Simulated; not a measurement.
**The 1T-SnS2 bilayer (AA) between two gates**

Wanted: Fermi level and gate voltage of the 1T-SnS2 bilayer (AA) as it is charged.

Calculated with an electronic-structure code; plane-wave DFT, PBE-D3(BJ), built-in PAW.

### Step 1. The starting structure

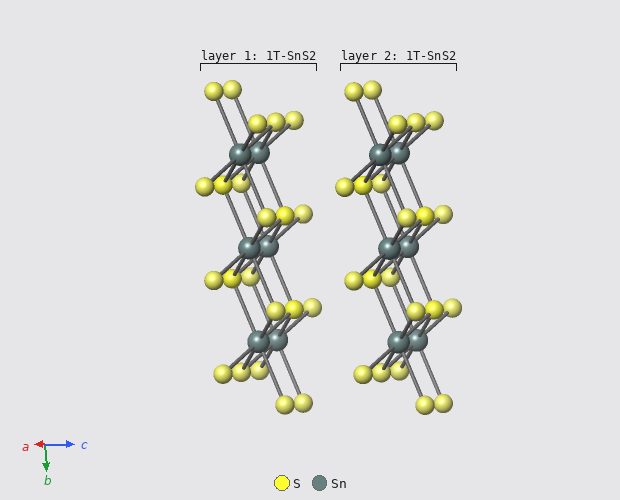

Start, viewed from the side, with the c axis across the page; sulfur yellow, tin teal. 1×2×1 cells are drawn. Some periodic images of atoms are drawn too.

The cell holds 6 atoms: 4 S and 2 Sn. Its edges and angles: a = 3.700 Å, b = 3.700 Å, c = 44.230 Å, α = 90.0°, β = 90.0°, γ = 120.0°. Regions: layer 1: 1T-SnS2, 3 atoms (2 S and 1 Sn); layer 2: 1T-SnS2, 3 atoms (2 S and 1 Sn). Vacuum lies along c.

### Step 2. Relaxation

The starting cell is a guess, so the in-plane lattice and the atoms are relaxed first, with the slab cut off from its images along the normal.

input.yaml reads:

```yaml
crystal:
  lattice:
    - [3.7, 0.0, 0.0]
    - [-1.85, 3.204293994, 0.0]
    - [0.0, 0.0, 44.2303336865]
  atoms:
    - { symbol: S, position: [0.6666666667, 0.3333333333, 0.4250476637] }
    - { symbol: Sn, position: [0.0, 0.0, 0.4455671432] }
    - { symbol: S, position: [0.3333333333, 0.6666666667, 0.4660866225] }
    - { symbol: S, position: [0.6666666667, 0.3333333333, 0.5339133775] }
    - { symbol: Sn, position: [0.0, 0.0, 0.5544328568] }
    - { symbol: S, position: [0.3333333333, 0.6666666667, 0.5749523363] }
  periodic: [true, true, false]
kpoints:
  mp_grid: { grid: [12, 12, 1] }
hamiltonian:
  xc: pbe
  dispersion: d3bj
scf:
  occupations: { method: fermi_dirac, width: 0.05 }
  convergence: { dr2_threshold: 1.0e-09 }
relax:
  f_tol: 0.004
  max_steps: 90
  cell: {}
output:
  write_potential: true
  write_density: true
  volumetric_format: npy
```

On the command line:

```console
$ dft run input.yaml --threads 4 --pin off --max-ram 16384MiB --backend cpu --events-out ev --progress --plain --runs-dir out
```

Numbers of over 12 decimals in the logs are rounded to 6 here.

What it wrote:

```text
Warning: relax.cell: scf.convergence.dr2_threshold = 1e-9 eV is looser than the 2.16944839217e-10 eV advised for a relaxation that steers and ends on the stress (1e-10 eV for each atom of the cell: 6, times the square of relax.cell.stress_2d_tol = 0.05 N/m over 16.6 Å (the atoms' height at the walk's start and 5 Å past either face), 3.007e-2 GPa, over a crystal's default 0.05). What an SCF threshold leaves in a stress goes as its square root, and in the free energy as the threshold itself, and one threshold admits the most on a small cell: [figures from the program's tests cut] Set scf.convergence.dr2_threshold to 2.16944839217e-10 eV or tighter. [rest of the remark cut]
Engine: dft, aarch64-unknown-linux-gnu
Pseudopotentials: kind: paw
Pseudopotential: S, paw, valence charge 6, recommended cutoff 420 eV (normal), S.paw
Pseudopotential: Sn, paw, valence charge 14, recommended cutoff 420 eV (normal), Sn.paw
Functional definition: PBE
  parameter kappa = 0.804
  parameter beta = 0.066725
  exchange = pbe_x(kappa = kappa, mu = beta*pi^2/3)
  correlation = pbe_c(beta = beta)
Crystal: 6 atoms, lattice volume = 524.390 Å³
Basis set: ecut = 420 eV, 10287 PW (Γ), exchange–correlation on 50×50×600 points (8 copies of the dense FFT grid, shifted against one another)
Bands: 32, of which v1, the nominal top of the filled ones, is band 26 counted from 1 (25 counted from 0)
Symmetry: 12 space group operations
Space group: P-3m1 (ITA 164), of the structure as read, at distance tolerance 8.1e-5 Å
k-points: 19 of 144
Non-local potential: S, projectors of the file, l = 0: 2, l = 1: 2, l = 2: 2
Non-local potential: Sn, projectors of the file, l = 0: 2, l = 1: 2, l = 2: 2, l = 3: 2
PAW form: soft (Blöchl's): semilocal exchange-correlation on the pseudo side does not see the compensation charge
PAW one-centre angular grid: S, 110 points (default); XC on 64 Gauss nodes
PAW one-centre angular grid: Sn, 590 points (default); XC on 64 Gauss nodes
Initial density: superposition of atomic densities (neutral atoms: chi_scale 0, normalization atom), corrected by the library's trained network
Initial wavefunctions: pseudopotential atomic-orbital guess
Functional: x = pbe(κ = 0.804, μ = 0.219515), c = pbe(β = 0.066725)
SCF iter   1: F=—  HF=-15653.538940 eV  |F-HF|=—  |Δ(HF+E_count)|=         —  Δρ=2.22e-3  dr2=4.23e-2  ethr=1.77e-3  ⟨swp⟩=21.5  Hψ=5969  notcnv=0
preconditioner: auto → Resta (q_TF=auto, 1.856 Å⁻¹)  ε∞=1.5  [insulator: Δε(μ)=1.348 eV  Ē_g=16.508 eV  σ=0.050 eV  W_gap=1.00  n_scr=26 (ndim 8)  ℏωp=11.7 eV  f_vac=0.762  D(μ)=0.00/eV (n_scr^D=0)  ε∞_Penn≈1.5  vacuum switching on, ρ_ref=2.0e-2 e/Å³]
SCF iter   2: F=—  HF=-15653.524928 eV  |F-HF|=—  |Δ(HF+E_count)|=   1.40e-2  Δρ=8.15e-4  dr2=7.94e-3  ethr=8.13e-5  ⟨swp⟩=4.4  Hψ=1757  notcnv=0  defer=28
SCF iter   3: F=—  HF=-15653.524889 eV  |F-HF|=—  |Δ(HF+E_count)|=   3.95e-5  Δρ=4.97e-4  dr2=6.22e-3  ethr=1.53e-5  ⟨swp⟩=3.9  Hψ=1473  notcnv=0  defer=27
SCF iter   4: F=—  HF=-15653.524261 eV  |F-HF|=—  |Δ(HF+E_count)|=   6.28e-4  Δρ=2.41e-4  dr2=2.18e-4  ethr=1.20e-5  ⟨swp⟩=2.9  Hψ=981  notcnv=0  defer=27
SCF iter   5: F=—  HF=-15653.524645 eV  |F-HF|=—  |Δ(HF+E_count)|=   3.84e-4  Δρ=4.96e-5  dr2=1.32e-5  ethr=4.19e-7  ⟨swp⟩=3.7  Hψ=1490  notcnv=0  defer=27
SCF iter   6: F=—  HF=-15653.524641 eV  |F-HF|=—  |Δ(HF+E_count)|=   4.33e-6  Δρ=1.41e-5  dr2=8.63e-7  ethr=2.53e-8  ⟨swp⟩=2.8  Hψ=1341  notcnv=0  defer=27
SCF iter   7: F=—  HF=-15653.524616 eV  |F-HF|=—  |Δ(HF+E_count)|=   2.53e-5  Δρ=3.27e-6  dr2=5.49e-8  ethr=1.66e-9  ⟨swp⟩=3.5  Hψ=1449  notcnv=0  defer=27
SCF iter   8: F=—  HF=-15653.524616 eV  |F-HF|=—  |Δ(HF+E_count)|=   9.40e-8  Δρ=1.06e-6  dr2=6.28e-9  ethr=1.06e-10  ⟨swp⟩=3.1  Hψ=1219  notcnv=0  defer=27
SCF iter   9: F=-15653.524616 eV  HF=-15653.524616 eV  |F-HF|=1.56e-9  |Δ(HF+E_count)|=   1.11e-8  Δρ=2.51e-7  dr2=3.22e-10  ethr=1.92e-12  ⟨swp⟩=13.8  Hψ=5777  notcnv=0
SCF 1 converged in 9 iterations: F = -15653.524616 eV  dr2 = 3.22e-10
  greatest PAW one-centre occupation: 0.994 electrons in one spin orbital (limit 2), on the Sn atom at site 4 (counted from 0), in its partial waves of l = 2
relax step   1: F+E_penalty+E_count = -15653.52461585 eV  Δ(F+E_penalty+E_count) = +0.000e0 eV  max|allowed force component| = 6.120e0 eV/Å  Δτ_max = 0.0000 Å  P = +49.387 N/m  Ω = 524.390 Å³  fix = [c, alpha, beta]  reactions: c +0.000 N/m  (9 SCF iters, accepted)
Crystal: 6 atoms, lattice volume = 542.844 Å³
Basis set: ecut = 420 eV, 10659 PW (Γ), exchange–correlation on 50×50×600 points (8 copies of the dense FFT grid, shifted against one another)
Initial density: handed on by an earlier stage of this run
Initial wavefunctions: those handed on with the density
iter 1 solved again at ethr=6.72e-4 eV; its pass at ethr=3.10e-3 eV (dr2=3.49e-1 eV) is discarded
SCF iter   1: F=—  HF=-15658.130318 eV  |F-HF|=—  |Δ(HF+E_count)|=         —  Δρ=6.37e-3  dr2=3.48e-1  ethr=6.72e-4  ⟨swp⟩=2.3  Hψ=5253  notcnv=0
preconditioner: auto → Resta (q_TF=auto, 1.845 Å⁻¹)  ε∞=1.5  [insulator: Δε(μ)=1.163 eV  Ē_g=15.971 eV  σ=0.050 eV  W_gap=1.00  n_scr=24 (ndim 8)  ℏωp=11.5 eV  f_vac=0.757  D(μ)=0.00/eV (n_scr^D=0)  ε∞_Penn≈1.5  vacuum switching on, ρ_ref=1.8e-2 e/Å³]
SCF iter   2: F=—  HF=-15658.042716 eV  |F-HF|=—  |Δ(HF+E_count)|=   8.76e-2  Δρ=2.72e-3  dr2=2.32e-2  ethr=6.69e-4  ⟨swp⟩=4.7  Hψ=1271  notcnv=0  defer=1
SCF iter   3: F=—  HF=-15658.042826 eV  |F-HF|=—  |Δ(HF+E_count)|=   1.10e-4  Δρ=1.44e-3  dr2=1.24e-2  ethr=4.45e-5  ⟨swp⟩=3.5  Hψ=1436  notcnv=0  defer=8
SCF iter   4: F=—  HF=-15658.043442 eV  |F-HF|=—  |Δ(HF+E_count)|=   6.16e-4  Δρ=7.84e-4  dr2=1.18e-2  ethr=2.38e-5  ⟨swp⟩=3.6  Hψ=1220  notcnv=0  defer=8
SCF iter   5: F=—  HF=-15658.042105 eV  |F-HF|=—  |Δ(HF+E_count)|=   1.34e-3  Δρ=3.19e-4  dr2=1.66e-3  ethr=2.28e-5  ⟨swp⟩=2.5  Hψ=746  notcnv=0  defer=8
SCF iter   6: F=—  HF=-15658.041857 eV  |F-HF|=—  |Δ(HF+E_count)|=   2.48e-4  Δρ=8.35e-5  dr2=1.34e-4  ethr=3.20e-6  ⟨swp⟩=2.9  Hψ=995  notcnv=0  defer=8
SCF iter   7: F=—  HF=-15658.041858 eV  |F-HF|=—  |Δ(HF+E_count)|=   7.60e-7  Δρ=2.33e-5  dr2=7.05e-6  ethr=2.58e-7  ⟨swp⟩=3.1  Hψ=1215  notcnv=0  defer=8
SCF iter   8: F=—  HF=-15658.041906 eV  |F-HF|=—  |Δ(HF+E_count)|=   4.77e-5  Δρ=8.68e-6  dr2=4.89e-7  ethr=1.36e-8  ⟨swp⟩=3.4  Hψ=1459  notcnv=0  defer=8
SCF iter   9: F=—  HF=-15658.041884 eV  |F-HF|=—  |Δ(HF+E_count)|=   2.15e-5  Δρ=1.55e-6  dr2=1.37e-8  ethr=9.40e-10  ⟨swp⟩=3.0  Hψ=1445  notcnv=0  defer=8
[...]
[... from here on, the SCF cycles and remarks between the steps are left out ...]
relax step   4: F+E_penalty+E_count = -15660.33983044 eV  Δ(F+E_penalty+E_count) = -4.817e-1 eV  max|allowed force component| = 3.608e-1 eV/Å  Δτ_max = 0.1922 Å  P = +0.528 N/m  Ω = 533.823 Å³  energy of the carried Pulay correction = -1.472e-3 eV  fix = [c, alpha, beta]  reactions: c +0.000 N/m  (10 SCF iters, accepted)
relax step   5: F+E_penalty+E_count = -15660.48574009 eV  Δ(F+E_penalty+E_count) = -1.459e-1 eV  max|allowed force component| = 1.768e-1 eV/Å  Δτ_max = 0.2000 Å  P = -0.734 N/m  Ω = 528.735 Å³  energy of the carried Pulay correction = -6.812e-4 eV  fix = [c, alpha, beta]  reactions: c -0.000 N/m  (10 SCF iters, accepted)
relax step   6: F+E_penalty+E_count = -15660.54730531 eV  Δ(F+E_penalty+E_count) = -6.157e-2 eV  max|allowed force component| = 1.247e-1 eV/Å  Δτ_max = 0.1946 Å  P = -0.269 N/m  Ω = 517.405 Å³  energy of the carried Pulay correction = +1.107e-3 eV  fix = [c, alpha, beta]  reactions: c -0.000 N/m  (10 SCF iters, accepted)
relax step   7: F+E_penalty+E_count = -15660.55620137 eV  Δ(F+E_penalty+E_count) = -8.896e-3 eV  max|allowed force component| = 1.611e-2 eV/Å  Δτ_max = 0.0760 Å  P = +0.022 N/m  Ω = 515.660 Å³  energy of the carried Pulay correction = +1.386e-3 eV  fix = [c, alpha, beta]  reactions: c +0.000 N/m  (10 SCF iters, accepted)
relax step   8: F+E_penalty+E_count = -15660.55670998 eV  Δ(F+E_penalty+E_count) = -5.086e-4 eV  max|allowed force component| = 5.343e-3 eV/Å  Δτ_max = 0.0211 Å  P = -0.019 N/m  Ω = 515.633 Å³  energy of the carried Pulay correction = +1.390e-3 eV  fix = [c, alpha, beta]  reactions: c -0.000 N/m  (8 SCF iters, accepted)
relax step   9: F+E_penalty+E_count = -15660.55676619 eV  Δ(F+E_penalty+E_count) = -5.621e-5 eV  max|allowed force component| = 7.899e-4 eV/Å  Δτ_max = 0.0051 Å  P = -0.003 N/m  Ω = 515.482 Å³  energy of the carried Pulay correction = +1.414e-3 eV  fix = [c, alpha, beta]  reactions: c -0.000 N/m  (7 SCF iters, accepted)
relax step  10: F+E_penalty+E_count = -15660.55617602 eV  Δ(F+E_penalty+E_count) = +5.902e-4 eV  max|allowed force component| = 7.811e-4 eV/Å  Δτ_max = 0.0000 Å  P = -0.070 N/m  Ω = 515.482 Å³  fix = [c, alpha, beta]  reactions: c -0.000 N/m  stress off target by 6.95e-2 N/m on what of the cell is left free  SCF on the basis re-selected at this cell (its energy is not comparable with the rows above)  (6 SCF iters)
relax step  11: F+E_penalty+E_count = -15660.55622220 eV  Δ(F+E_penalty+E_count) = -4.618e-5 eV  max|allowed force component| = 1.038e-3 eV/Å  Δτ_max = 0.0017 Å  P = -0.014 N/m  Ω = 515.152 Å³  energy of the carried Pulay correction = +2.289e-5 eV  fix = [c, alpha, beta]  reactions: c -0.000 N/m  (6 SCF iters, accepted)
iter 1 solved again at ethr=4.50e-7 eV; its pass at ethr=3.10e-3 eV (dr2=2.34e-4 eV) is discarded
SCF iter   1: F=—  HF=-15660.556207 eV  |F-HF|=—  |Δ(HF+E_count)|=         —  Δρ=1.46e-6  dr2=5.68e-9  ethr=4.50e-7  ⟨swp⟩=5.1  Hψ=7246  notcnv=0
eigensolver tolerance schedule: the retry pair's looser diagonalisation over-reported the residual by 41190.07 of it (diagonalisation noise at an unbounded share of the residual, at the tolerance the schedule requests for it); recorded, not acted on — ethr = c·dr2/N_el stays at c = 1.0e-1
SCF iter   2: F=—  HF=-15660.556195 eV  |F-HF|=—  |Δ(HF+E_count)|=   1.23e-5  Δρ=9.55e-7  dr2=3.04e-9  ethr=1.09e-11  ⟨swp⟩=6.9  Hψ=2860  notcnv=0
SCF iter   3: F=-15660.556195 eV  HF=-15660.556195 eV  |F-HF|=5.48e-10  |Δ(HF+E_count)|=   1.00e-9  Δρ=5.92e-7  dr2=8.95e-10  ethr=1.92e-12  ⟨swp⟩=16.2  Hψ=5951  notcnv=0
SCF 12 converged in 3 iterations: F = -15660.556195 eV  dr2 = 8.95e-10
relax step  12: F+E_penalty+E_count = -15660.55619459 eV  Δ(F+E_penalty+E_count) = +2.761e-5 eV  max|allowed force component| = 1.045e-3 eV/Å  Δτ_max = 0.0000 Å  P = -0.013 N/m  Ω = 515.152 Å³  fix = [c, alpha, beta]  reactions: c -0.000 N/m  stress off target by 1.34e-2 N/m on what of the cell is left free  SCF on the basis re-selected at this cell (its energy is not comparable with the rows above)  (3 SCF iters)
basis re-selected at this cell: Δ(F+E_penalty+E_count) = +2.761e-5 eV, ΔP = +0.000 N/m vs the last step (what re-selecting the basis moved, of the pressure what is left beyond the Pulay correction that the steps carried, after the strain that the cell walked since its last selection, with what the two solves' SCF thresholds leave and, on support functions, any second-order correction that the steps lacked; it is no m [...]
WARN: The output density's exchange-correlation potential varies sharply where the density is thin. Do not read a vacuum level from v_tot or v_xc, or from such a field of the output density. On a cell that repeats whose density bears no net charge and no dipole along the vacuum's axis use v_es (v_loc + v_h of the components); under efield.dipole_correction with no amplitude use v_es + v_field, which holds any externa [...]
SCF converged after 3 iterations
Free energy (F): -15660.556195 eV
Harris-Foulkes:  -15660.556195 eV  (|F-HF|=5.48e-10)
Internal energy: -15660.556195 eV  (E = F + TS)
E sigma→0 (E₀):  -15660.556195 eV
Entropy (-TS):   -0.000000 eV (-0.000 meV/atom)
Fermi energy:    -5.935352 eV
--- Per-component energies (eV) ---
  E_band       = -918.696129
  E_kinetic    = 800.475883
  E_local      = -159771.097048  (includes V_loc(G=0)·N_el)
  E_nonlocal   = 53.963516
  E_hartree    = 79642.449060
  E_xc         = -1149.123310
  E_vxc        = -537.085876  (∫ρ·V_xc dr)
  E_paw        = -10686.448797  (= ΣΔE_a)
  E_vpaw       = -749.851398  (= ΣTr[D̂ρ^β])
  E_aug_tail   = 0.000006  (compensation charges beyond the density's cutoff)
  E_ewald      = 75450.891669
  E_disp       = -1.667172  (pairwise vdW)
  E_smearing   = -0.000000  (= −TS)
  E_closure    = 0.000000  (closes the sum)
  Σ components = -15660.556195   (vs F -15660.556195, Δ=0.00e0)
--- Forces (eV/Å), atoms counted from 1 ---
  atom   1  S      0.00000000    -0.00000000    -0.00104469
  atom   2  Sn     0.00000000     0.00000000    -0.00030117
  atom   3  S     -0.00000000     0.00000000     0.00030020
  atom   4  S     -0.00000000    -0.00000000    -0.00030020
  atom   5  Sn     0.00000000    -0.00000000     0.00030117
  atom   6  S      0.00000000     0.00000000     0.00104469
  max |Σ_I F_I| component: 7.34e-17 eV/Å
--- 2D stress c σ (N/m, compression-positive) ---
       -0.013382       0.000000      -0.000000
        0.000000      -0.013382      -0.000000
       -0.000000      -0.000000      -0.000000
  P = ½ c Tr σ = -0.0134 N/m
--- Band table (eV; the first three rows and the last of 19) ---
  k-point 0: bands = [... 22 lower, -6.9245, -6.9245, -6.8493, -6.8493, -4.5512, -3.9020, -2.9522, -2.9164, ... 2 higher]
  k-point 1: bands = [... 22 lower, -7.1569, -6.9651, -6.8637, -6.7743, -4.1776, -3.7801, -2.5615, -2.5131, ... 2 higher]
  k-point 2: bands = [... 22 lower, -7.6944, -6.9304, -6.8636, -6.7393, -3.9334, -3.7393, -2.1406, -1.9286, ... 2 higher]
  k-point 18: bands = [... 22 lower, -7.7348, -7.7348, -7.1495, -7.1495, -4.4164, -3.8586, -0.9855, -0.9855, ... 2 higher]
  the weakly bound empty levels are not read free of the cell's end (no_gap_told)
--- Relaxed structure (10 steps of the walk, 10 accepted, 2 SCFs on fresh bases) ---
  F+E_penalty+E_count = -15660.55619459 eV   max|allowed force component| = 1.045e-3 eV/Å   (the final SCF, on the basis selected at the relaxed cell)
  cell:  # Å, volume = 515.1515 Å³
    - [3.667263, 0.0, 0]
    - [-1.833632, 3.175943, 0]
    - [0, 0, 44.2303336865]
  atoms:
    - { symbol: S, position: [0.666667, 0.333333, 0.400770] }
    - { symbol: Sn, position: [-9.979956456441352e-18, 0, 0.434288] }
    - { symbol: S, position: [0.333333, 0.666667, 0.467751] }
    - { symbol: S, position: [0.666667, 0.333333, 0.532249] }
    - { symbol: Sn, position: [9.97995645644141e-18, 0, 0.565712] }
    - { symbol: S, position: [0.333333, 0.666667, 0.599230] }
```

It took 97 s on 4 threads of Arm Neoverse V1, shared host; peak memory 1 GiB; 6.3 min of CPU time.

Relaxation path:

| step | energy less that of the first step (eV) | largest force component (eV/Å) | volume (Å³) |
| --- | --- | --- | --- |
| 1 | 0.0000 | 6.1201 | 524.39 |
| 2 | -4.5173 | 3.4876 | 542.84 |
| 3 | -6.3335 | 1.6442 | 541.73 |
| 4 | -6.8152 | 0.3608 | 533.82 |
| 5 | -6.9611 | 0.1768 | 528.73 |
| 6 | -7.0227 | 0.1247 | 517.40 |
| 7 | -7.0316 | 0.0161 | 515.66 |
| 8 | -7.0321 | 0.0053 | 515.63 |
| 9 | -7.0321 | 0.0008 | 515.48 |
| 10* | -7.0316 | 0.0008 | 515.48 |
| 11 | -7.0316 | 0.0010 | 515.15 |
| 12* | -7.0316 | 0.0010 | 515.15 |

Relaxation steps marked * repeat the geometry before them on a plane-wave basis chosen anew for their cell, so energy and pressure can jump there.

The run keeps the 12 symmetry operations that it works with, so distortions that break them were not tested.

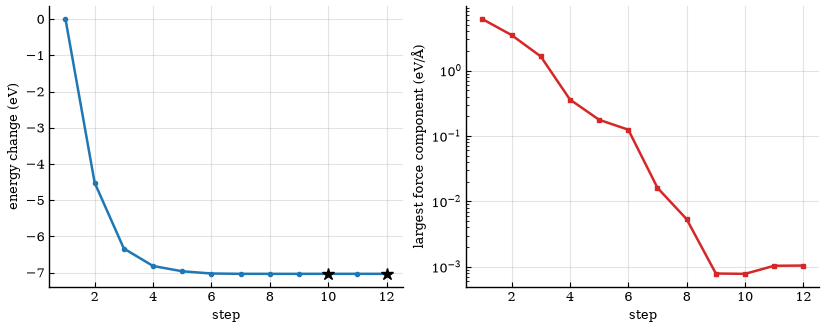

Energy and largest force along the relaxation. Stars mark steps on a basis chosen anew.

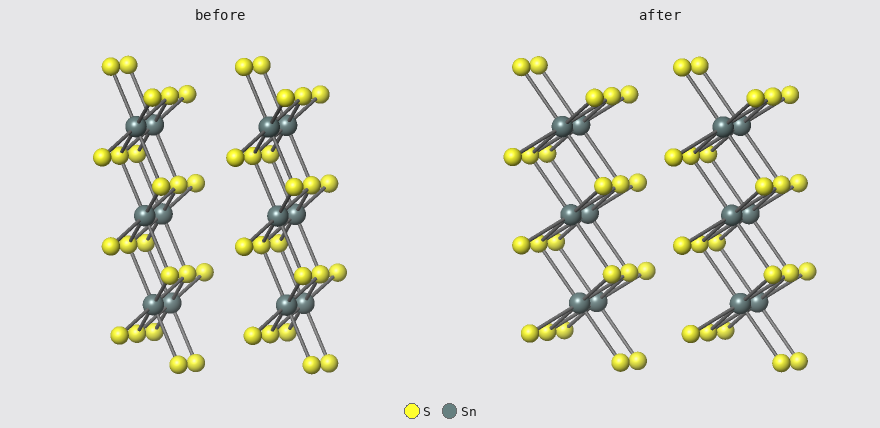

Before and after, at one scale.

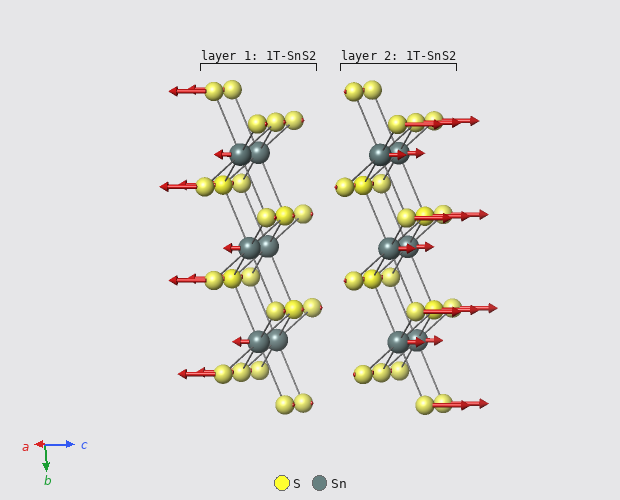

Displacements in the relaxation, exaggerated, measured against the changing cell; the longest in the cell stands for 1.07 Å. 1×2×1 cells are drawn. Some periodic images of atoms are drawn too.

| cell as run | before | after | change |
| --- | --- | --- | --- |
| a (Å) | 3.700 | 3.667 | -0.9 % |
| b (Å) | 3.700 | 3.667 | -0.9 % |

The atoms that moved most (Å, along periodic axes as changes of fractional coordinates times the final cell, across vacuum about the mean position):

| atom | dx | dy | dz | length |
| --- | --- | --- | --- | --- |
| S6 | 0.000 | 0.000 | 1.074 | 1.074 |
| S1 | 0.000 | 0.000 | -1.074 | 1.074 |
| Sn5 | 0.000 | 0.000 | 0.499 | 0.499 |
| Sn2 | 0.000 | 0.000 | -0.499 | 0.499 |
| S4 | 0.000 | 0.000 | -0.074 | 0.074 |
| S3 | 0.000 | 0.000 | 0.074 | 0.074 |

The relaxed structure:

```cif
data_structure
_symmetry_space_group_name_H-M 'P 1'
_symmetry_Int_Tables_number 1
_cell_length_a 3.6673
_cell_length_b 3.6673
_cell_length_c 44.2303
_cell_angle_alpha 90.000
_cell_angle_beta 90.000
_cell_angle_gamma 120.000
_cell_volume 515.15
loop_
_atom_site_label
_atom_site_type_symbol
_atom_site_fract_x
_atom_site_fract_y
_atom_site_fract_z
_atom_site_occupancy
S1 S 0.66667 0.33333 0.40077 1
Sn2 Sn 0.00000 0.00000 0.43429 1
S3 S 0.33333 0.66667 0.46775 1
S4 S 0.66667 0.33333 0.53225 1
Sn5 Sn 0.00000 0.00000 0.56571 1
S6 S 0.33333 0.66667 0.59923 1
```

The lattice constant a goes from 3.700 to 3.667 Å.

(Part 1 of 3 ends here.)

[Logs are printed without paths, hosts, clocks, repeated set-up lines and the standing remarks that a program may print on its own settings, such as how far it seeks lower states.]

[Hosts, paths, dates, database ids (printed as entryN), source tags and the programs' standing remarks are cut or masked in the printed files.]

[Maps of the electrostatic potential energy from the program leave out the sawtooth potential of an applied field or a dipole correction, so their vacuum need not be flat; planar profiles and work functions include it.]
